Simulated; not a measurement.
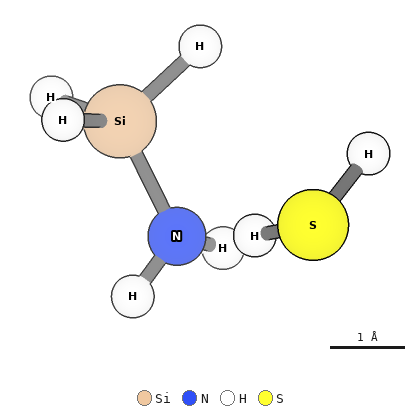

Figure 1. The starting structure (ball-and-stick view, seen at a tilt). Bond lengths as drawn: H–N 1.03 Å, H–S 1.36 to 1.41 Å, H–Si 1.50 to 1.51 Å and N–Si 1.75 Å.

Nudged elastic band of SiNH7S

The run: nudged elastic band of SiNH7S. Method and program: RKS LDA/6-31G*.

One setting was made poor on purpose. It belongs to a series of runs on one base structure; here: band between the two ends.

### The input
```yaml
crystal:
  periodic: [false, false, false]
  atoms:
    - { symbol: Si, position_ang: [-0.140566, 0.345025, 0.101012] }
    - { symbol: "N", position_ang: [0.060197, -0.069738, 1.791903] }
    - { symbol: H, position_ang: [-0.790356, -0.27935, 2.324662] }
    - { symbol: H, position_ang: [0.666554, 0.543564, 2.346685] }
    - { symbol: H, position_ang: [1.232612, 0.504832, -0.470825] }
    - { symbol: H, position_ang: [-0.925606, 1.603676, -0.163474] }
    - { symbol: H, position_ang: [-0.861398, -0.80177, -0.539415] }
    - { symbol: S, position_ang: [1.674633, -2.857555, 1.473501] }
    - { symbol: H, position_ang: [0.56449, -3.44187, 0.941421] }
    - { symbol: H, position_ang: [0.99044, -1.642413, 1.688132] }
basis:
  gaussian: { orbitals: "6-31G*" }
hamiltonian:
  xc: lda
neb:
  order_check: false
  images: 7
  f_tol: 0.5
  max_iterations: 60
  final_atoms:
    - { symbol: Si, position_ang: [0.3145801, -0.21542986, -0.86800746] }
    - { symbol: "N", position_ang: [0.1014641, -0.8926911, 2.8256686] }
    - { symbol: H, position_ang: [-0.35503381, -1.62282243, 3.3850739] }
    - { symbol: H, position_ang: [-0.56401436, -0.12033261, 2.70122398] }
    - { symbol: H, position_ang: [0.92093447, -0.08396362, -2.23405934] }
    - { symbol: H, position_ang: [0.64168484, 1.0349437, -0.08560759] }
    - { symbol: H, position_ang: [-1.18442472, -0.21491991, -1.03717026] }
    - { symbol: S, position_ang: [1.07980352, -1.94581439, 0.07513952] }
    - { symbol: H, position_ang: [0.60873812, -1.49731057, 1.37862425] }
    - { symbol: H, position_ang: [0.90726773, -0.5372582, 3.35271639] }
  initial_path:
    images:
      - { positions_ang: [[-0.140566, 0.345025, 0.101012], [0.060197, -0.069738, 1.791903], [-0.790356, -0.27935, 2.324662], [0.666554, 0.543564, 2.346685], [1.232612, 0.504832, -0.470825], [-0.925606, 1.603676, -0.163474], [-0.861398, -0.80177, -0.539415], [1.674633, -2.857555, 1.473501], [0.56449, -3.44187, 0.941421], [0.99044, -1.642413, 1.688132]] }
      - { positions_ang: [[-0.10837242, 0.26330577, 0.07953108], [0.04768718, -0.05875007, 1.89006037], [-0.80787954, -0.28728956, 2.42292112], [0.72278736, 0.46719165, 2.43778749], [1.26446175, 0.38693636, -0.47432117], [-0.87137354, 1.5068852, -0.23258472], [-0.82106441, -0.89277285, -0.52662349], [1.57770663, -2.62865131, 1.2896639], [0.54960647, -3.35530756, 0.85743337], [0.91744053, -1.49714664, 1.74973406]] }
      - { positions_ang: [[-0.07617884, 0.18158655, 0.05805015], [0.03517736, -0.04776215, 1.98821774], [-0.82540309, -0.29522911, 2.52118024], [0.77902072, 0.3908193, 2.52888998], [1.2963115, 0.26904071, -0.47781734], [-0.81714108, 1.41009441, -0.30169545], [-0.78073081, -0.9837757, -0.51383197], [1.48078026, -2.39974761, 1.1058268], [0.53472295, -3.26874512, 0.77344574], [0.84444105, -1.35188028, 1.81133612]] }
      - { positions_ang: [[-0.04398527, 0.09986732, 0.03656923], [0.02266754, -0.03677422, 2.0863751], [-0.84292663, -0.30316867, 2.61943936], [0.83525407, 0.31444695, 2.61999246], [1.32816125, 0.15114507, -0.48131352], [-0.76290863, 1.31330361, -0.37080617], [-0.74039722, -1.07477855, -0.50104046], [1.38385389, -2.17084392, 0.92198969], [0.51983942, -3.18218268, 0.68945812], [0.77144158, -1.20661392, 1.87293818]] }
      - { positions_ang: [[-0.01179169, 0.0181481, 0.0150883], [0.01015772, -0.02578629, 2.18453247], [-0.86045017, -0.31110823, 2.71769848], [0.89148743, 0.23807461, 2.71109495], [1.360011, 0.03324943, -0.48480969], [-0.70867617, 1.21651281, -0.4399169], [-0.70006363, -1.16578139, -0.48824895], [1.28692751, -1.94194023, 0.73815259], [0.50495589, -3.09562024, 0.60547049], [0.6984421, -1.06134756, 1.93454024]] }
      - { positions_ang: [[0.06980126, -0.04024639, -0.20568564], [0.03298431, -0.24251249, 2.3448165], [-0.73409608, -0.63903678, 2.88454233], [0.52761198, 0.1484728, 2.70862721], [1.25024187, 0.00394616, -0.9221221], [-0.37108592, 1.17112053, -0.35133957], [-0.8211539, -0.92806602, -0.62547927], [1.23514651, -1.94290877, 0.57239932], [0.53090145, -2.69604282, 0.79875893], [0.75064851, -0.93032522, 2.28908428]] }
      - { positions_ang: [[0.1513942, -0.09864088, -0.42645958], [0.05581091, -0.4592387, 2.50510054], [-0.60774199, -0.96696533, 3.05138619], [0.16373654, 0.058871, 2.70615947], [1.14047274, -0.0253571, -1.35943451], [-0.03349567, 1.12572826, -0.26276224], [-0.94224417, -0.69035065, -0.7627096], [1.18336552, -1.94387731, 0.40664606], [0.55684701, -2.29646541, 0.99204737], [0.80285492, -0.79930288, 2.64362832]] }
      - { positions_ang: [[0.23298715, -0.15703537, -0.64723352], [0.07863751, -0.6759649, 2.66538457], [-0.4813879, -1.29489388, 3.21823005], [-0.20013891, -0.0307308, 2.70369172], [1.03070361, -0.05466036, -1.79674693], [0.30409459, 1.08033598, -0.17418491], [-1.06333445, -0.45263528, -0.89993993], [1.13158452, -1.94484585, 0.24089279], [0.58279256, -1.89688799, 1.18533581], [0.85506133, -0.66828054, 2.99817236]] }
      - { positions_ang: [[0.3145801, -0.21542986, -0.86800746], [0.1014641, -0.8926911, 2.8256686], [-0.35503381, -1.62282243, 3.3850739], [-0.56401436, -0.12033261, 2.70122398], [0.92093447, -0.08396362, -2.23405934], [0.64168484, 1.0349437, -0.08560759], [-1.18442472, -0.21491991, -1.03717026], [1.07980352, -1.94581439, 0.07513952], [0.60873812, -1.49731057, 1.37862425], [0.90726773, -0.5372582, 3.35271639]] }
```

Run on 1 thread of Arm Neoverse V2, 24 GiB of memory available, shared host.

Launched with:
```bash
dft run input.yaml --threads 1 --pin off --max-ram 2048MiB --backend cpu --events-out ev --progress --plain --runs-dir out
```

### Output
```
Engine: dft, aarch64-unknown-linux-gnu
Functional definition: SPW92
  exchange = slater_x
  correlation = pw_c
920 factors; their error is unknown
mean field evaluation 1: about -20225.8750 eV, gradient 5.9e1 eV
mean field evaluation 2: about -20204.1531 eV, gradient 1.1e2 eV
mean field evaluation 4: about -20232.9703 eV, gradient 6.2e0 eV
mean field evaluation 8: about -20233.0862 eV, gradient 5.8e-2 eV
mean field evaluation 16: about -20233.0293 eV, gradient 1.3e-5 eV
mean field -20233.02929409 eV, -743.5501121181 hartree, gradient 1.3e-5 eV, S^2 0.000000; 0 other end points of the search recorded, 0 dependent functions left out
the calculation of the forces begins
reference -20233.02932860 eV, -743.5501133863 hartree; 22, 22 occupied and 45, 45 virtual orbitals, 920 factors
920 factors; their error is unknown
mean field evaluation 32: about -20233.4147 eV, gradient 7.7e-6 eV
mean field -20233.41472434 eV, -743.5642764184 hartree, gradient 7.7e-6 eV, S^2 0.000000; 0 other end points of the search recorded, 0 dependent functions left out
[... from here on the field's lines of each further geometry are left out, up to the last ...]
NEB iter   1: max|band force component| = 1.025e2 eV/Å  barrier→ = 24.1061 eV  barrier← = 24.4916 eV  Δτ_max = 0.2000 Å  (229 SCF iters)
NEB iter   2: max|band force component| = 1.761e1 eV/Å  barrier→ = 4.6874 eV  barrier← = 5.0729 eV  Δτ_max = 0.2000 Å  (210 SCF iters)
NEB iter   3: max|band force component| = 1.147e1 eV/Å  barrier→ = 1.9821 eV  barrier← = 2.3676 eV  Δτ_max = 0.2000 Å  (202 SCF iters)
NEB iter   4: max|band force component| = 4.365e0 eV/Å  barrier→ = 1.3343 eV  barrier← = 1.7197 eV  Δτ_max = 0.2000 Å  (204 SCF iters)
NEB iter   5: max|band force component| = 2.078e0 eV/Å  barrier→ = 1.1677 eV  barrier← = 1.5531 eV  Δτ_max = 0.2000 Å  (190 SCF iters)
NEB iter   6: max|band force component| = 1.475e0 eV/Å  barrier→ = 0.8708 eV  barrier← = 1.2562 eV  Δτ_max = 0.1997 Å  (191 SCF iters)
NEB iter   7: max|band force component| = 2.231e0 eV/Å  barrier→ = 0.7400 eV  barrier← = 1.1255 eV  Δτ_max = 0.1014 Å  (185 SCF iters)
NEB iter   8: max|band force component| = 2.184e0 eV/Å  barrier→ = 0.7101 eV  barrier← = 1.0956 eV  Δτ_max = 0.0508 Å  (190 SCF iters)
NEB iter   9: max|band force component| = 7.060e-1 eV/Å  barrier→ = 0.6170 eV  barrier← = 1.0025 eV  Δτ_max = 0.1015 Å  (188 SCF iters)
NEB iter  10: max|band force component| = 5.407e-1 eV/Å  barrier→ = 0.5363 eV  barrier← = 0.9217 eV  Δτ_max = 0.2000 Å  (190 SCF iters)
NEB iter  11: max|band force component| = 1.757e0 eV/Å  barrier→ = 0.5521 eV  barrier← = 0.9375 eV  Δτ_max = 0.1011 Å  (194 SCF iters)
NEB iter  12: max|band force component| = 1.400e0 eV/Å  barrier→ = 0.5493 eV  barrier← = 0.9347 eV  Δτ_max = 0.1009 Å  (189 SCF iters)
NEB iter  13: max|band force component| = 5.747e-1 eV/Å  barrier→ = 0.4320 eV  barrier← = 0.8174 eV  Δτ_max = 0.2000 Å  (189 SCF iters)
NEB iter  14: max|band force component| = 6.683e-1 eV/Å  barrier→ = 0.4068 eV  barrier← = 0.7922 eV  Δτ_max = 0.1002 Å  (188 SCF iters)
the calculation of the forces begins
reference -20233.41635753 eV, -743.5643364370 hartree; 22, 22 occupied and 45, 45 virtual orbitals, 920 factors
920 factors; their error is unknown
mean field evaluation 960: about -20227.0481 eV, gradient 5.1e1 eV
mean field -20232.62907666 eV, -743.5354043987 hartree, gradient 9.6e-6 eV, S^2 0.000000; 1 other end points of the search recorded, 0 dependent functions left out
the calculation of the forces begins
reference -20232.62910750 eV, -743.5354055322 hartree; 22, 22 occupied and 45, 45 virtual orbitals, 920 factors
NEB iter  15: max|band force component| = 4.117e-1 eV/Å  barrier→ = 0.4002 eV  barrier← = 0.7856 eV  CI = image 2  Δτ_max = 0.0000 Å  (374 SCF iters)
```

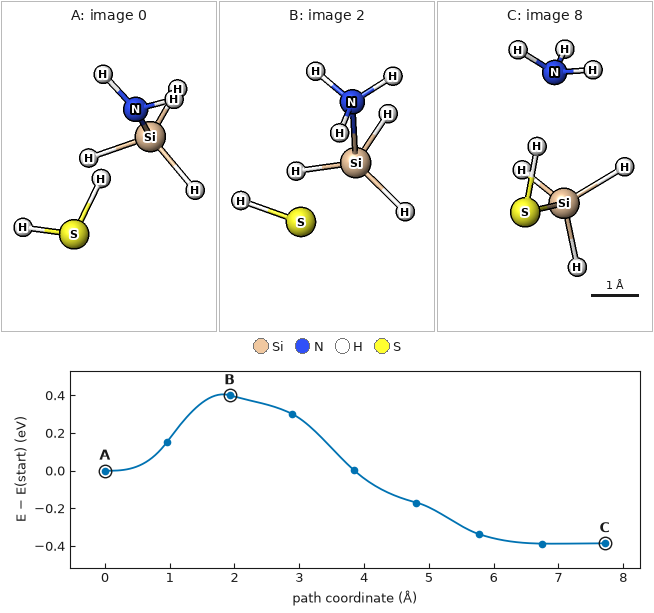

Figure 2. Images of the last band (counted from 0; ball-and-stick, seen at a tilt) above the energy along the path; the line is a cubic interpolation that uses the forces. The highest image is number 2, 0.400 eV above the start and 0.786 eV above the end (the climbing image); the end lies 0.385 eV below the start. The path is 7.71 Å long. The band converged in 15 iterations.

```
Total energy: -20232.62910750 eV, -743.5354055322 hartree
Atom 0 at     0.161645    -0.146821     0.071808 Å, force    -0.268247    -0.467324     0.119989 eV/Å
Atom 1 at     0.172655    -0.173448     2.010196 Å, force    -0.151449     0.188632    -0.173907 eV/Å
Atom 2 at    -0.756639    -0.479737     2.346048 Å, force     0.068707     0.019648     0.011300 eV/Å
Atom 3 at     0.403767     0.732315     2.451483 Å, force     0.045119     0.015699     0.064521 eV/Å
Atom 4 at     1.408775     0.267368    -0.630860 Å, force     0.166335    -0.069574     0.019045 eV/Å
Atom 5 at    -0.580430     1.193063     0.117069 Å, force     0.016864     0.088759     0.048095 eV/Å
Atom 6 at    -0.880885    -0.997294    -0.575495 Å, force    -0.107612     0.069688    -0.141103 eV/Å
Atom 7 at     1.351931    -2.340063     0.631894 Å, force     0.238675     0.168939    -0.081096 eV/Å
Atom 8 at     0.318590    -3.181454     0.924344 Å, force    -0.097138     0.092649    -0.040031 eV/Å
Atom 9 at     0.871591    -0.969529     2.147115 Å, force     0.088746    -0.107117     0.173188 eV/Å
Dipole moment:    -0.574878     0.603709     0.844831 e Å
this run last wrote the band of iteration 15 to [file]
```

### The last band as extended XYZ (Å, eV, eV/Å)
```
10
Properties=species:S:1:pos:R:3:forces:R:3 image=0 energy=-20233.02929
Si   -0.1406    0.3450    0.1010   -0.0049   0.0059   0.0110
N     0.0602   -0.0697    1.7919    0.0106  -0.0041  -0.0160
H    -0.7904   -0.2793    2.3247    0.0037  -0.0020   0.0029
H     0.6666    0.5436    2.3467   -0.0040   0.0003  -0.0006
H     1.2326    0.5048   -0.4708    0.0005  -0.0007   0.0028
H    -0.9256    1.6037   -0.1635    0.0007  -0.0005  -0.0047
H    -0.8614   -0.8018   -0.5394   -0.0003  -0.0006  -0.0008
S     1.6746   -2.8576    1.4735   -0.0247   0.0076  -0.0089
H     0.5645   -3.4419    0.9414    0.0187   0.0118   0.0100
H     0.9904   -1.6424    1.6881   -0.0003  -0.0177   0.0041
10
Properties=species:S:1:pos:R:3:forces:R:3 image=1 energy=-20232.87440
Si   -0.0158    0.1430    0.1385   -0.1062   0.1738   0.0258
N     0.0743   -0.0885    1.8989   -0.0083   0.0101  -0.0383
H    -0.7919   -0.4279    2.3317   -0.0259   0.0396  -0.0043
H     0.4288    0.7073    2.4419    0.0035   0.0109  -0.0199
H     1.3496    0.2232   -0.4682   -0.0398  -0.0103   0.1078
H    -0.7135    1.4450   -0.1085   -0.1004   0.1665  -0.1412
H    -0.8434   -0.9550   -0.4549    0.0321   0.0381   0.0803
S     1.5665   -2.5278    0.9563    0.1260  -0.1491   0.1917
H     0.3718   -3.1825    1.0024    0.0239  -0.0042   0.0235
H     1.0446   -1.4322    1.7553    0.0949  -0.2753  -0.2253
10
Properties=species:S:1:pos:R:3:forces:R:3 image=2 energy=-20232.62908
Si    0.1616   -0.1468    0.0718   -0.2682  -0.4673   0.1200
N     0.1727   -0.1734    2.0102   -0.1514   0.1886  -0.1739
H    -0.7566   -0.4797    2.3460    0.0687   0.0196   0.0113
H     0.4038    0.7323    2.4515    0.0451   0.0157   0.0645
H     1.4088    0.2674   -0.6309    0.1663  -0.0696   0.0190
H    -0.5804    1.1931    0.1171    0.0169   0.0888   0.0481
H    -0.8809   -0.9973   -0.5755   -0.1076   0.0697  -0.1411
S     1.3519   -2.3401    0.6319    0.2387   0.1689  -0.0811
H     0.3186   -3.1815    0.9243   -0.0971   0.0926  -0.0400
H     0.8716   -0.9695    2.1471    0.0887  -0.1071   0.1732
10
Properties=species:S:1:pos:R:3:forces:R:3 image=3 energy=-20232.72694
Si    0.2586   -0.2678   -0.0326    0.0329  -0.0633   0.1131
N     0.0591   -0.2909    2.1397   -0.0522   0.0406  -0.0325
H    -0.9023   -0.4499    2.4768    0.0049  -0.1309  -0.0139
H     0.3515    0.6316    2.4959    0.0560  -0.0334  -0.0445
H     1.2649    0.0968   -1.1055   -0.0830  -0.0119  -0.0794
H    -0.2347    1.1504    0.2795    0.1128   0.0053  -0.0617
H    -0.9875   -0.9024   -0.5943    0.0387   0.0455   0.0566
S     1.4817   -2.1492    0.4097   -0.0314   0.1171  -0.0408
H     0.4683   -2.8937    0.9479    0.0276   0.0173   0.0229
H     0.7112   -1.0206    2.4764   -0.1062   0.0136   0.0801
10
Properties=species:S:1:pos:R:3:forces:R:3 image=4 energy=-20233.02647
Si    0.3137   -0.2926   -0.1732    0.1837  -0.0645  -0.1881
N    -0.0821   -0.3807    2.2106    0.1568  -0.1609   0.0341
H    -1.0262   -0.5574    2.5746   -0.0476   0.0557   0.0812
H     0.2260    0.5542    2.5091   -0.2029   0.0279  -0.0072
H     0.9729   -0.0566   -1.5220   -0.1548  -0.0402  -0.0598
H     0.2823    1.1221    0.3349    0.1925   0.0693   0.0429
H    -1.0808   -0.7688   -0.4383   -0.0508   0.0190   0.0435
S     1.6024   -2.0035    0.2930   -0.0894   0.0780   0.0373
H     0.6862   -2.6686    1.0621    0.1150   0.0695   0.0126
H     0.5766   -1.0436    2.6429   -0.1026  -0.0539   0.0034
10
Properties=species:S:1:pos:R:3:forces:R:3 image=5 energy=-20233.19817
Si    0.3486   -0.3036   -0.4047    0.1432  -0.1031   0.0057
N    -0.1384   -0.5578    2.3873    0.0258   0.0922  -0.1869
H    -1.0460   -0.7364    2.8322    0.0397  -0.0564   0.0717
H     0.0182    0.4574    2.4074   -0.0485  -0.0067   0.0117
H     0.7529   -0.0333   -1.8289   -0.0207   0.0081  -0.0421
H     0.6595    0.9703    0.3289    0.0151   0.0065   0.0235
H    -1.1174   -0.5934   -0.3892   -0.0609   0.0208   0.0233
S     1.5597   -2.0182    0.0426   -0.0425   0.0243  -0.1002
H     0.8293   -2.3094    1.1560    0.0158   0.0560   0.0539
H     0.6046   -0.9712    2.9621   -0.0670  -0.0416   0.1395
10
Properties=species:S:1:pos:R:3:forces:R:3 image=6 energy=-20233.36568
Si    0.3167   -0.3024   -0.6367    0.0916  -0.0382   0.0842
N     0.0196   -0.7932    2.5897    0.0310  -0.0665  -0.0151
H    -0.9254   -0.9772    2.9454   -0.0150  -0.0225  -0.0316
H     0.0640    0.1904    2.2917   -0.0126  -0.0169   0.0170
H     0.6992    0.0232   -2.0417    0.0228   0.0090  -0.1156
H     0.5703    0.9281    0.2059    0.0007   0.0160  -0.0235
H    -1.1642   -0.5380   -0.5724   -0.0923   0.0085  -0.0293
S     1.4306   -1.9680    0.0518   -0.0201  -0.0027  -0.0720
H     0.7793   -1.7442    1.2972   -0.0455   0.0890   0.0719
H     0.6810   -0.9142    3.3628    0.0393   0.0242   0.1141
10
Properties=species:S:1:pos:R:3:forces:R:3 image=7 energy=-20233.41632
Si    0.2506   -0.2961   -0.8064    0.0037   0.0026  -0.0016
N     0.1582   -0.8253    2.7598    0.0099  -0.0087  -0.0133
H    -0.6654   -1.2852    3.1641    0.0000   0.0037   0.0063
H    -0.0902    0.1429    2.5219   -0.0022   0.0030   0.0114
H     0.9227    0.0504   -2.1017    0.0033  -0.0007  -0.0052
H     0.3560    0.9031    0.1106   -0.0033  -0.0001  -0.0029
H    -1.2207   -0.4574   -1.0927   -0.0038  -0.0023  -0.0065
S     1.1671   -1.9805    0.0824   -0.0098   0.0055   0.0113
H     0.6875   -1.5427    1.3924    0.0059  -0.0016  -0.0108
H     0.9053   -0.8048    3.4632   -0.0037  -0.0015   0.0111
10
Properties=species:S:1:pos:R:3:forces:R:3 image=8 energy=-20233.41472
Si    0.3146   -0.2154   -0.8680   -0.0026   0.0221  -0.0001
N     0.1015   -0.8927    2.8257   -0.0176  -0.0010   0.0041
H    -0.3550   -1.6228    3.3851    0.0006  -0.0004  -0.0073
H    -0.5640   -0.1203    2.7012   -0.0001  -0.0025  -0.0048
H     0.9209   -0.0840   -2.2341   -0.0034  -0.0010   0.0041
H     0.6417    1.0349   -0.0856   -0.0013  -0.0112  -0.0105
H    -1.1844   -0.2149   -1.0372    0.0031  -0.0007   0.0006
S     1.0798   -1.9458    0.0751    0.0028  -0.0044   0.0122
H     0.6087   -1.4973    1.3786    0.0016  -0.0028  -0.0038
H     0.9073   -0.5373    3.3527    0.0169   0.0020   0.0056
```

### Summary

| quantity | value |
| --- | --- |
| outcome | converged |
| highest image above the start | 0.400 eV |
| highest image above the end | 0.786 eV |
| wall time | 2.2 min |
| peak memory | 0.11 GiB |

### Notes

A deliberately poor setting: loose force. Whether the highest image is a saddle point, and of what order, was not checked.
